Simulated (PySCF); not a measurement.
# B₃Cl₂H₄N: core binding energies at several levels of theory, part 3 of 4

PySCF 2.14.0. Atoms count from 0. Earlier steps stand in the parts before.

**8. X-ray photoelectron lines: SCAN, X2C**

Job settings and geometry (Å):

```
{"job": {"kind": "xps", "basis": "pcX-1"}, "charge": 0, "multiplicity": 1}
B     -0.156960     1.763748     0.398501
N      0.512444     0.586383    -0.022618
B      1.919190     0.454855    -0.192127
B      2.981753     1.741975     0.104533
Cl     3.439476     2.851460    -1.175546
Cl     3.725982     1.945458     1.681253
H     -1.359291     1.767588     0.513593
H      0.502879     2.748102     0.634131
H     -0.059499    -0.230580    -0.217055
H      2.349789    -0.618523    -0.558502
```

With the program's defaults for keys left out, this is: delta-SCF UKS SCAN, pcX-1 on the ionised atom, pcseg-1 elsewhere, spin-free X2C.

Log:

```text
ground state, core basis on atom 0 (B), 122 functions
  cycle   1  E = -1054.72143143  |g| = 3.77e-01
  cycle   2  E = -1054.68764043  |g| = 5.35e-01
  cycle   3  E = -1054.75627580  |g| = 9.79e-02
  cycle   4  E = -1054.75894375  |g| = 1.20e-02
  cycle   5  E = -1054.75898077  |g| = 3.20e-03
  cycle   6  E = -1054.75898286  |g| = 2.29e-03
  cycle   7  E = -1054.75898298  |g| = 5.28e-04
  cycle   8  E = -1054.75898371  |g| = 1.27e-04
  E(ground) = -1054.77553433 Eh
hole in B 1s of atom 0
  cycle   1  E = -1047.13270283  |g| = 1.15e+00
  cycle   2  E = -1045.22648033  |g| = 1.82e+00
  cycle   3  E = -1047.34093241  |g| = 5.18e-01
  cycle   4  E = -1047.50081247  |g| = 2.52e-01
  cycle   5  E = -1047.51224102  |g| = 2.15e-01
  cycle   6  E = -1047.53541093  |g| = 3.48e-02
  cycle   7  E = -1047.53597896  |g| = 2.43e-02
  cycle   8  E = -1047.53645770  |g| = 8.85e-03
  cycle   9  E = -1047.53657158  |g| = 5.38e-03
  cycle  10  E = -1047.53661502  |g| = 4.63e-03
  cycle  11  E = -1047.53665985  |g| = 3.29e-03
  cycle  12  E = -1047.53668690  |g| = 2.06e-03
  cycle  13  E = -1047.53669674  |g| = 9.83e-04
  cycle  14  E = -1047.53669762  |g| = 5.12e-04
  cycle  15  E = -1047.53669930  |g| = 1.20e-04
  E(ion) = -1047.55343970 Eh   <S^2> = 0.8545   hole on atom = 1.000   binding energy = 196.523 eV
ground state, core basis on atom 1 (N), 122 functions
  cycle   1  E = -1054.76024719  |g| = 3.68e-02
  cycle   2  E = -1054.75973974  |g| = 5.88e-02
  cycle   3  E = -1054.76045995  |g| = 4.88e-03
  cycle   4  E = -1054.76046784  |g| = 1.76e-03
  cycle   5  E = -1054.76046665  |g| = 2.71e-04
  E(ground) = -1054.77387815 Eh
hole in N 1s of atom 1
  cycle   1  E = -1039.14984837  |g| = 1.86e+00
  cycle   2  E = -1038.47396307  |g| = 2.04e+00
  cycle   3  E = -1039.78455818  |g| = 4.01e-01
  cycle   4  E = -1039.82497005  |g| = 2.05e-01
  cycle   5  E = -1039.84886379  |g| = 7.44e-02
  cycle   6  E = -1039.85203935  |g| = 1.62e-02
  cycle   7  E = -1039.85219037  |g| = 3.75e-03
  cycle   8  E = -1039.85219882  |g| = 9.07e-04
  cycle   9  E = -1039.85219916  |g| = 4.26e-04
  E(ion) = -1039.86384226 Eh   <S^2> = 0.7641   hole on atom = 1.000   binding energy = 405.723 eV
ground state, core basis on atom 2 (B), 122 functions
  cycle   1  E = -1054.75845885  |g| = 3.57e-02
  cycle   2  E = -1054.75798868  |g| = 5.43e-02
  cycle   3  E = -1054.75867908  |g| = 6.44e-03
  cycle   4  E = -1054.75868626  |g| = 2.06e-03
  cycle   5  E = -1054.75868739  |g| = 4.29e-04
  E(ground) = -1054.77508064 Eh
hole in B 1s of atom 2
  cycle   1  E = -1047.13469230  |g| = 1.16e+00
  cycle   2  E = -1045.04424934  |g| = 1.98e+00
  cycle   3  E = -1047.35686295  |g| = 5.21e-01
  cycle   4  E = -1047.48941358  |g| = 3.35e-01
  cycle   5  E = -1047.53739933  |g| = 1.42e-01
  cycle   6  E = -1047.54638192  |g| = 4.64e-02
  cycle   7  E = -1047.54751278  |g| = 1.58e-02
  cycle   8  E = -1047.54768729  |g| = 4.98e-03
  cycle   9  E = -1047.54772334  |g| = 2.83e-03
  cycle  10  E = -1047.54774060  |g| = 1.37e-03
  cycle  11  E = -1047.54774525  |g| = 4.25e-04
  E(ion) = -1047.56334434 Eh   <S^2> = 0.7990   hole on atom = 1.000   binding energy = 196.241 eV
ground state, core basis on atom 3 (B), 122 functions
  cycle   1  E = -1054.75705486  |g| = 2.34e-02
  cycle   2  E = -1054.75697029  |g| = 2.20e-02
  cycle   3  E = -1054.75709186  |g| = 9.15e-03
  cycle   4  E = -1054.75711728  |g| = 7.62e-04
  cycle   5  E = -1054.75711748  |g| = 2.85e-04
  E(ground) = -1054.77455430 Eh
hole in B 1s of atom 3
  cycle   1  E = -1047.06385831  |g| = 1.17e+00
  cycle   2  E = -1044.30212645  |g| = 2.26e+00
  cycle   3  E = -1047.35106361  |g| = 4.30e-01
  cycle   4  E = -1047.45931319  |g| = 2.12e-01
  cycle   5  E = -1047.48079673  |g| = 9.85e-02
  cycle   6  E = -1047.48566217  |g| = 3.16e-02
  cycle   7  E = -1047.48612377  |g| = 1.12e-02
  cycle   8  E = -1047.48622775  |g| = 7.61e-03
  cycle   9  E = -1047.48626888  |g| = 4.28e-03
  cycle  10  E = -1047.48628077  |g| = 1.13e-02
  cycle  11  E = -1047.48628259  |g| = 4.83e-03
  cycle  12  E = -1047.48629469  |g| = 3.39e-03
  cycle  13  E = -1047.48629685  |g| = 2.56e-03
  cycle  14  E = -1047.48629843  |g| = 1.88e-03
  cycle  15  E = -1047.48629736  |g| = 1.18e-03
  cycle  16  E = -1047.48629831  |g| = 8.77e-04
  cycle  17  E = -1047.48629783  |g| = 6.28e-04
  cycle  18  E = -1047.48629917  |g| = 2.91e-04
  E(ion) = -1047.49910849 Eh   <S^2> = 0.8028   hole on atom = 1.000   binding energy = 197.975 eV
ground state, core basis on atom 4 (Cl), 134 functions
  cycle   1  E = -1054.94122841  |g| = 3.13e-01
  cycle   2  E = -1054.94137865  |g| = 2.53e-02
  cycle   3  E = -1054.94136939  |g| = 1.14e-02
  cycle   4  E = -1054.94137977  |g| = 1.09e-02
  cycle   5  E = -1054.94141107  |g| = 7.02e-04
  cycle   6  E = -1054.94141191  |g| = 2.91e-04
  E(ground) = -1054.94060834 Eh
hole in Cl 1s of atom 4
  cycle   1  E = -949.72428781  |g| = 5.47e+00
  cycle   2  E = -950.21061556  |g| = 2.12e+00
  cycle   3  E = -950.64919073  |g| = 7.69e-01
  cycle   4  E = -950.87517088  |g| = 3.81e-01
  cycle   5  E = -950.95505245  |g| = 1.49e-01
  cycle   6  E = -950.96756184  |g| = 3.80e-02
  cycle   7  E = -950.96824113  |g| = 1.55e-02
  cycle   8  E = -950.96838372  |g| = 6.04e-03
  cycle   9  E = -950.96840033  |g| = 2.01e-03
  cycle  10  E = -950.96840214  |g| = 4.25e-04
  E(ion) = -950.97569483 Eh   <S^2> = 0.7521   hole on atom = 1.000   binding energy = 2829.029 eV
hole in Cl 2p of atom 4
  cycle   1  E = -1046.85899742  |g| = 1.70e+00
  cycle   2  E = -1046.85434343  |g| = 1.24e+00
  cycle   3  E = -1047.23741893  |g| = 3.43e-01
  cycle   4  E = -1047.29868674  |g| = 1.86e-01
  cycle   5  E = -1047.31916161  |g| = 4.77e-02
  cycle   6  E = -1047.32036430  |g| = 1.33e-02
  cycle   7  E = -1047.32045093  |g| = 6.45e-03
  cycle   8  E = -1047.32047024  |g| = 2.07e-03
  cycle   9  E = -1047.32047233  |g| = 4.95e-04
  E(ion) = -1047.32878813 Eh   <S^2> = 0.7514   hole on atom = 1.001   binding energy = 207.128 eV
  2p3/2 = 206.532 eV   2p1/2 = 208.174 eV
```

It took 20 s on 1 thread of Arm Neoverse V2, shared host; peak memory 0.64 GiB.

Binding energies by hole, beside the orbital energy of the ground state; the difference holds orbital relaxation and, for a density functional, its self-interaction error:

| hole | stands for | environment | ΔSCF (eV; 2p as the shell's mean) | −ε (eV) | ⟨S²⟩ |
| --- | --- | --- | --- | --- | --- |
| B1s on B0 | B0 | boron bonded to N, 2 H | 196.52 (doubtful) | 180.6 | 0.855 |
| N1s on N1 | N1 | nitrogen bonded to 2 B, H | 405.72 | 386.6 | 0.764 |
| B1s on B2 | B2 | boron bonded to B, N, H | 196.24 | 180.5 | 0.799 |
| B1s on B3 | B3 | boron bonded to B, 2 Cl | 197.97 | 182.4 | 0.803 |
| Cl1s on Cl4 | Cl4, Cl5 | chlorine bonded to B | 2829.03 | 2764.2 | 0.752 |
| Cl2p on Cl4 | Cl4, Cl5 | chlorine bonded to B | 207.08 | 193.9 | 0.751 |

Each hole run stands for the others of its class of like atoms.

Doubtful: the ion did not converge, its hole moved, or its ⟨S²⟩ is well above 0.75.

With the spin-orbit splitting: Cl4 2p3/2 206.53, 2p1/2 208.17 eV. The table gives each 2p level as the mean over the whole 2p shell (two parts 2p3/2, one part 2p1/2), which differs a little from the single hole in the log.

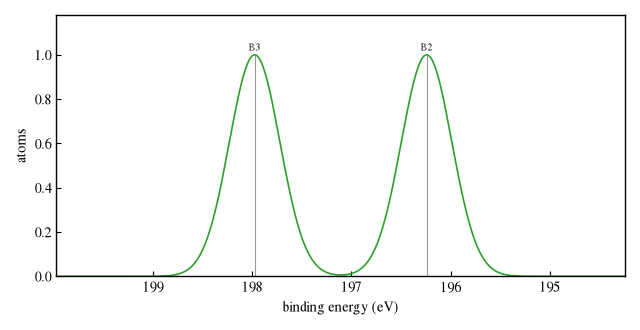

The B1s photoelectron lines, weighted by the number of atoms. Only 2 of the 3 B atoms are covered by sound results. Lines are broadened to a width of 0.60 eV (Gaussian).

**9. Core holes by ΔSCF: SCAN, X2C**

Settings changed since step 8:

```diff
@@ -1,2 +1,2 @@
-{"job": {"kind": "xps", "basis": "pcX-1"}, "charge": 0, "multiplicity": 1}
+{"job": {"kind": "xps", "basis": "def2-TZVP"}, "charge": 0, "multiplicity": 1}
 B     -0.156960     1.763748     0.398501
```

With the program's defaults for keys left out, this is: delta-SCF UKS SCAN, def2-TZVP on the ionised atom, pcseg-1 elsewhere, spin-free X2C.

Log:

```text
ground state, core basis on atom 0 (B), 129 functions
  cycle   1  E = -1054.73325953  |g| = 3.82e-01
  cycle   2  E = -1054.69826902  |g| = 5.42e-01
  cycle   3  E = -1054.76908783  |g| = 1.00e-01
  cycle   4  E = -1054.77187382  |g| = 1.34e-02
  cycle   5  E = -1054.77191753  |g| = 3.56e-03
  cycle   6  E = -1054.77191812  |g| = 2.32e-03
  cycle   7  E = -1054.77192175  |g| = 6.31e-04
  cycle   8  E = -1054.77191949  |g| = 1.73e-04
  E(ground) = -1054.78841210 Eh
hole in B 1s of atom 0
  cycle   1  E = -1047.14258204  |g| = 1.13e+00
  cycle   2  E = -1045.30634754  |g| = 1.66e+00
  cycle   3  E = -1047.29468526  |g| = 5.71e-01
  cycle   4  E = -1047.50019563  |g| = 2.40e-01
  cycle   5  E = -1047.51108007  |g| = 2.17e-01
  cycle   6  E = -1047.53450416  |g| = 3.50e-02
  cycle   7  E = -1047.53523503  |g| = 1.90e-02
  cycle   8  E = -1047.53553205  |g| = 9.07e-03
  cycle   9  E = -1047.53565233  |g| = 5.25e-03
  cycle  10  E = -1047.53571972  |g| = 3.65e-03
  cycle  11  E = -1047.53575548  |g| = 2.47e-03
  cycle  12  E = -1047.53576923  |g| = 1.69e-03
  cycle  13  E = -1047.53577367  |g| = 7.75e-04
  cycle  14  E = -1047.53577478  |g| = 3.81e-04
  E(ion) = -1047.55308017 Eh   <S^2> = 0.8344   hole on atom = 1.000   binding energy = 196.883 eV
ground state, core basis on atom 1 (N), 129 functions
  cycle   1  E = -1054.78854924  |g| = 1.10e-02
  cycle   2  E = -1054.78854153  |g| = 9.49e-03
  cycle   3  E = -1054.78856240  |g| = 4.36e-03
  cycle   4  E = -1054.78856684  |g| = 1.37e-03
  cycle   5  E = -1054.78856635  |g| = 1.77e-04
  E(ground) = -1054.80249011 Eh
hole in N 1s of atom 1
  cycle   1  E = -1039.17713932  |g| = 1.81e+00
  cycle   2  E = -1038.51258107  |g| = 1.89e+00
  cycle   3  E = -1039.77171439  |g| = 4.53e-01
  cycle   4  E = -1039.83653008  |g| = 2.08e-01
  cycle   5  E = -1039.86065138  |g| = 7.86e-02
  cycle   6  E = -1039.86418810  |g| = 1.49e-02
  cycle   7  E = -1039.86431192  |g| = 2.94e-03
  cycle   8  E = -1039.86431905  |g| = 9.07e-04
  cycle   9  E = -1039.86431898  |g| = 4.05e-04
  E(ion) = -1039.87612667 Eh   <S^2> = 0.7634   hole on atom = 1.000   binding energy = 406.167 eV
ground state, core basis on atom 2 (B), 129 functions
  cycle   1  E = -1054.77236020  |g| = 2.72e-02
  cycle   2  E = -1054.77225500  |g| = 2.91e-02
  cycle   3  E = -1054.77248172  |g| = 7.52e-03
  cycle   4  E = -1054.77249827  |g| = 2.35e-03
  cycle   5  E = -1054.77250018  |g| = 4.15e-04
  E(ground) = -1054.78880372 Eh
hole in B 1s of atom 2
  cycle   1  E = -1047.14645492  |g| = 1.14e+00
  cycle   2  E = -1045.09595173  |g| = 1.85e+00
  cycle   3  E = -1047.32948866  |g| = 5.56e-01
  cycle   4  E = -1047.50065424  |g| = 3.01e-01
  cycle   5  E = -1047.53678926  |g| = 1.51e-01
  cycle   6  E = -1047.54711532  |g| = 5.27e-02
  cycle   7  E = -1047.54864115  |g| = 1.52e-02
  cycle   8  E = -1047.54881708  |g| = 4.89e-03
  cycle   9  E = -1047.54886409  |g| = 2.95e-03
  cycle  10  E = -1047.54888755  |g| = 1.42e-03
  cycle  11  E = -1047.54889149  |g| = 5.89e-04
  cycle  12  E = -1047.54889297  |g| = 3.47e-04
  E(ion) = -1047.56499249 Eh   <S^2> = 0.7940   hole on atom = 1.000   binding energy = 196.570 eV
ground state, core basis on atom 3 (B), 129 functions
  cycle   1  E = -1054.77515294  |g| = 4.88e-02
  cycle   2  E = -1054.77393008  |g| = 7.92e-02
  cycle   3  E = -1054.77579997  |g| = 6.12e-03
  cycle   4  E = -1054.77581044  |g| = 2.42e-03
  cycle   5  E = -1054.77581013  |g| = 5.70e-04
  cycle   6  E = -1054.77581235  |g| = 2.21e-04
  E(ground) = -1054.79292712 Eh
hole in B 1s of atom 3
  cycle   1  E = -1047.08337197  |g| = 1.15e+00
  cycle   2  E = -1044.32281344  |g| = 2.15e+00
  cycle   3  E = -1047.32026843  |g| = 4.93e-01
  cycle   4  E = -1047.47389025  |g| = 1.77e-01
  cycle   5  E = -1047.48780157  |g| = 9.16e-02
  cycle   6  E = -1047.49261940  |g| = 2.92e-02
  cycle   7  E = -1047.49303655  |g| = 1.02e-02
  cycle   8  E = -1047.49311692  |g| = 4.24e-03
  cycle   9  E = -1047.49315322  |g| = 2.44e-03
  cycle  10  E = -1047.49316529  |g| = 1.45e-03
  cycle  11  E = -1047.49316728  |g| = 6.54e-04
  cycle  12  E = -1047.49316896  |g| = 5.69e-04
  cycle  13  E = -1047.49316795  |g| = 2.13e-04
  E(ion) = -1047.50630723 Eh   <S^2> = 0.7925   hole on atom = 0.999   binding energy = 198.279 eV
ground state, core basis on atom 4 (Cl), 131 functions
  cycle   1  E = -1054.78937742  |g| = 4.14e-02
  cycle   2  E = -1054.78945119  |g| = 2.49e-02
  cycle   3  E = -1054.78957261  |g| = 5.22e-03
  cycle   4  E = -1054.78957857  |g| = 1.74e-03
  cycle   5  E = -1054.78958011  |g| = 3.17e-04
  E(ground) = -1054.78773802 Eh
hole in Cl 1s of atom 4
  cycle   1  E = -949.56457210  |g| = 3.72e+00
  cycle   2  E = -949.65463171  |g| = 1.85e+00
  cycle   3  E = -950.25893927  |g| = 7.78e-01
  cycle   4  E = -950.62467020  |g| = 2.40e-01
  cycle   5  E = -950.64863546  |g| = 1.49e-01
  cycle   6  E = -950.66154164  |g| = 2.93e-02
  cycle   7  E = -950.66196216  |g| = 1.20e-02
  cycle   8  E = -950.66203111  |g| = 5.39e-03
  cycle   9  E = -950.66204649  |g| = 8.34e-04
  cycle  10  E = -950.66204688  |g| = 3.00e-04
  E(ion) = -950.67134059 Eh   <S^2> = 0.7518   hole on atom = 1.000   binding energy = 2833.151 eV
hole in Cl 2p of atom 4
  cycle   1  E = -1046.69966655  |g| = 1.62e+00
  cycle   2  E = -1046.44381535  |g| = 1.32e+00
  cycle   3  E = -1047.01643936  |g| = 4.28e-01
  cycle   4  E = -1047.12767899  |g| = 2.00e-01
  cycle   5  E = -1047.14918264  |g| = 7.93e-02
  cycle   6  E = -1047.15260253  |g| = 1.77e-02
  cycle   7  E = -1047.15276056  |g| = 6.88e-03
  cycle   8  E = -1047.15278326  |g| = 3.21e-03
  cycle   9  E = -1047.15278828  |g| = 6.66e-04
  cycle  10  E = -1047.15278861  |g| = 2.37e-04
  E(ion) = -1047.16028219 Eh   <S^2> = 0.7513   hole on atom = 1.001   binding energy = 207.554 eV
  2p3/2 = 206.973 eV   2p1/2 = 208.594 eV
```

It took 22 s on 1 thread of Arm Neoverse V2, shared host; peak memory 0.64 GiB.

Binding energies by hole, beside the orbital energy of the ground state; the difference holds orbital relaxation and, for a density functional, its self-interaction error:

| hole | stands for | environment | ΔSCF (eV; 2p as the shell's mean) | −ε (eV) | ⟨S²⟩ |
| --- | --- | --- | --- | --- | --- |
| B1s on B0 | B0 | boron bonded to N, 2 H | 196.88 | 180.7 | 0.834 |
| N1s on N1 | N1 | nitrogen bonded to 2 B, H | 406.17 | 386.6 | 0.763 |
| B1s on B2 | B2 | boron bonded to B, N, H | 196.57 | 180.6 | 0.794 |
| B1s on B3 | B3 | boron bonded to B, 2 Cl | 198.28 | 182.4 | 0.792 |
| Cl1s on Cl4 | Cl4, Cl5 | chlorine bonded to B | 2833.15 | 2764.8 | 0.752 |
| Cl2p on Cl4 | Cl4, Cl5 | chlorine bonded to B | 207.51 | 194.1 | 0.751 |

Each hole run stands for the others of its class of like atoms.

With the spin-orbit splitting: Cl4 2p3/2 206.97, 2p1/2 208.59 eV. The table gives each 2p level as the mean over the whole 2p shell (two parts 2p3/2, one part 2p1/2), which differs a little from the single hole in the log.

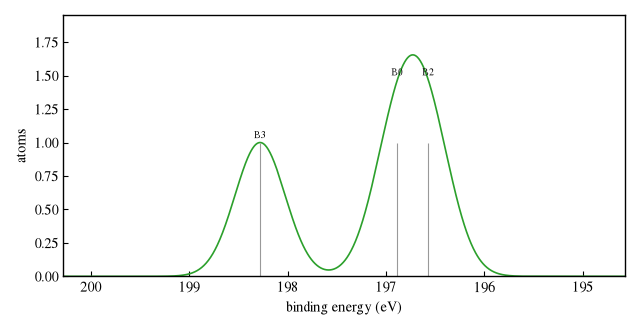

The B1s photoelectron lines, weighted by the number of atoms. Lines are broadened to a width of 0.60 eV (Gaussian).

(Part 3 of 4 ends here.)
